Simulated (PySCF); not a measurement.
**C2F4O (SMILES FC1(F)OC1(F)F) at 6 levels**

Wanted: a comparison of 6 runs (HF/STO-3G, HF/3-21G, HF/def2-SVP, SVWN5/STO-3G, B3LYP/3-21G, PBE/def2-SVP) of C2F4O. Input form: a Python script.

The calculation is run with PySCF 2.14.0.

### Step 1. The molecule

C2F4O has 7 atoms, charge 0, and is taken as a singlet. As SMILES, `FC1(F)OC1(F)F`. The coordinates come from a PBE0-D4/def2-TZVP relaxation.

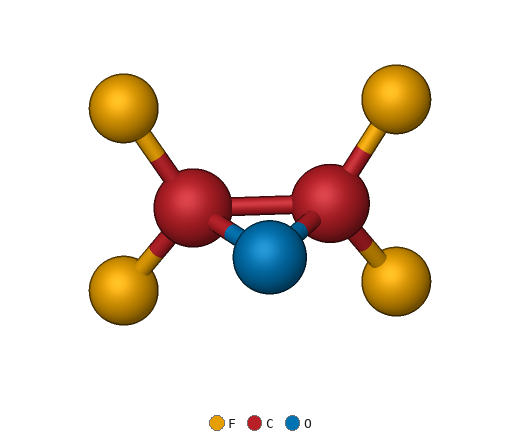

The structure, seen from a chosen angle (fluorine amber, carbon red, oxygen blue).

### Step 2. Energy and forces at HF/STO-3G (run 1)

input.py reads:

```python
from pyscf import gto

mol = gto.M(
    atom='''
F     -0.308100    -1.170500     1.358000
C     -0.119900    -0.707200     0.138700
F     -0.611700    -1.552400    -0.744700
O      1.144600    -0.197800    -0.136400
C      0.080200     0.697300    -0.145300
F      0.089900     1.622300     0.793300
F     -0.213800     1.240400    -1.309400
''',
    charge=0,
    verbose=4,
    basis='sto-3g',
    max_memory=1860,
)

mf = mol.RHF()
mf.conv_tol = 1e-10
mf.kernel()
if not mf.converged:
    mf = mf.newton().run(mf.mo_coeff, mf.mo_occ)

etot = mf.e_tot
print(f'total energy: {etot:.8f} hartree')
grad = mf.nuc_grad_method().kernel()
mf.analyze()
```

The run is started by

```
$ OMP_NUM_THREADS=1 python input.py
```

Log:

```text
PySCF version 2.14.0

[... 61 lines left out ...]
converged SCF energy = -540.758250742615
[... 19 lines left out ...]
Two-electron Coulomb Energy =          614.718308734431957
[... 7 lines left out ...]
MO #5   energy= -20.3448854225582  occ= 2
[... 5 lines left out ...]
MO #11  energy= -1.54273890824374  occ= 2
[... 5 lines left out ...]
MO #17  energy= -0.683473822206368 occ= 2
[... 5 lines left out ...]
MO #23  energy= -0.517471594847499 occ= 2
[... 5 lines left out ...]
MO #29  energy= 0.430079269493544  occ= 0
[... 5 lines left out ...]
MO #35  energy= 0.771304795319068  occ= 0
[... 45 lines left out ...]
Dipole moment(X, Y, Z, Debye): -0.76988,  0.12770,  0.08770
```

Wall time 1.6 s (1 thread of Intel Xeon Platinum 8488C (Sapphire Rapids), shared host); peak memory 0.12 GiB.

### Step 3. Energy and forces at HF/3-21G (run 2)

job.py reads:

```python
# FC1(F)OC1(F)F
from pyscf import gto

mol = gto.Mole()
mol.atom = '''
F       -0.308100      -1.170500       1.358000
C       -0.119900      -0.707200       0.138700
F       -0.611700      -1.552400      -0.744700
O        1.144600      -0.197800      -0.136400
C        0.080200       0.697300      -0.145300
F        0.089900       1.622300       0.793300
F       -0.213800       1.240400      -1.309400
'''
mol.spin = 0
mol.verbose = 4
mol.max_memory = 1860
mol.charge = 0
mol.basis = '3-21g'
mol.build()

calc0 = mol.RHF()
calc0.conv_tol = 1e-10
calc0.kernel()
if not calc0.converged:
    calc0 = calc0.newton().run(calc0.mo_coeff, calc0.mo_occ)

energy = calc0.e_tot
print(f'total energy: {energy:.8f} hartree')
grad = calc0.nuc_grad_method().kernel()
calc0.analyze()
```

The run is started by

```
$ OMP_NUM_THREADS=1 python job.py
```

Log:

```text
PySCF version 2.14.0

[... 84 lines left out ...]
DFT Exchange-Correlation Energy =      -58.808686937210155
[... 10 lines left out ...]
MO #9   energy= -1.73946616824935  occ= 2
[... 8 lines left out ...]
MO #18  energy= -0.796501284719075 occ= 2
[... 8 lines left out ...]
MO #27  energy= -0.584855973674161 occ= 2
[... 8 lines left out ...]
MO #36  energy= 0.848725158869388  occ= 0
[... 8 lines left out ...]
MO #45  energy= 1.92262685314312   occ= 0
[... 8 lines left out ...]
MO #54  energy= 2.4296443818025    occ= 0
[... 8 lines left out ...]
MO #63  energy= 4.3171867523544    occ= 0
[... 73 lines left out ...]
Dipole moment(X, Y, Z, Debye): -1.06913,  0.17736,  0.12169
```

It took 1.6 s on 1 thread of Intel Xeon Platinum 8488C (Sapphire Rapids), shared host; peak memory 0.13 GiB.

Runs 3 to 5 aren't shown in full; the table further down has their settings and results.

### Step 4. Energy and forces at PBE/def2-SVP (run 6)

calc.py reads:

```python
from pyscf import gto, dft

molecule = gto.Mole()
molecule.atom = [
    ('F', (-0.308100, -1.170500, 1.358000)),
    ('C', (-0.119900, -0.707200, 0.138700)),
    ('F', (-0.611700, -1.552400, -0.744700)),
    ('O', (1.144600, -0.197800, -0.136400)),
    ('C', (0.080200, 0.697300, -0.145300)),
    ('F', (0.089900, 1.622300, 0.793300)),
    ('F', (-0.213800, 1.240400, -1.309400)),
]
molecule.max_memory = 1860
molecule.basis = 'def2-svp'
molecule.verbose = 3
molecule.build()

mf = dft.RKS(molecule)
mf.xc = 'pbe'
mf.grids.level = 5
mf.conv_tol = 1e-10
mf.kernel()
if not mf.converged:
    mf = mf.newton().run(mf.mo_coeff, mf.mo_occ)

e_tot = mf.e_tot
print('E = %.10f Eh' % e_tot)
grad = mf.nuc_grad_method().kernel()
dip = mf.dip_moment()
pop, q = mf.mulliken_pop()
```

The run is started by

```
$ OMP_NUM_THREADS=1 python calc.py
```

Log:

```text
converged SCF energy = -549.816212628481
[... 11 lines left out ...]
Dipole moment(X, Y, Z, Debye): -0.59755,  0.09929,  0.06777
[... 106 lines left out ...]
charge of    6F =     -0.10024
```

Run time: 24 s. Hardware: 1 thread of Intel Xeon Platinum 8488C (Sapphire Rapids), shared host; peak memory 0.97 GiB.

### Step 5. All runs side by side

```
run         level  integration grid  energy (Eh)  dipole moment (D)  HOMO energy (eV)  LUMO energy (eV)  wall time
  1     HF/STO-3G                 –  -540.758251               0.79             -9.77             11.70      1.6 s
  2      HF/3-21G                 –  -545.295672               1.09            -14.03              7.75      1.6 s
  3   HF/def2-SVP                 –  -547.860194               0.86            -14.27              7.78      6.6 s
  4  SVWN5/STO-3G                 5  -539.160108               0.67             -2.76              5.75      5.4 s
  5   B3LYP/3-21G                 5  -547.715084               0.85             -9.01              2.91       13 s
  6  PBE/def2-SVP                 5  -549.816213               0.61             -7.91              1.67       24 s
```

### Step 6. What came out

| quantity | value |
| --- | --- |
| run 6: total energy | -549.81621 Eh |
| run 6: dipole moment | 0.61 D |
| run 6: HOMO energy | -7.91 eV |
| run 6: LUMO energy | 1.67 eV |
| run 6: HOMO–LUMO gap | 9.58 eV |
| run 6: largest force on an atom | 1.114 eV/Å |

**Reading.** The dipole moment (its size) runs from 0.61 D (PBE/def2-SVP) to 1.09 D (HF/3-21G). The two ends differ in method and basis. The HOMO–LUMO gap runs from 8.51 eV (SVWN5/STO-3G) to 22.05 eV (HF/def2-SVP). Totals of different functionals can't be ranked against each other. In runs 1, 4 the basis is minimal, so the values are rough. All runs together took 52 s, the longest 24 s.
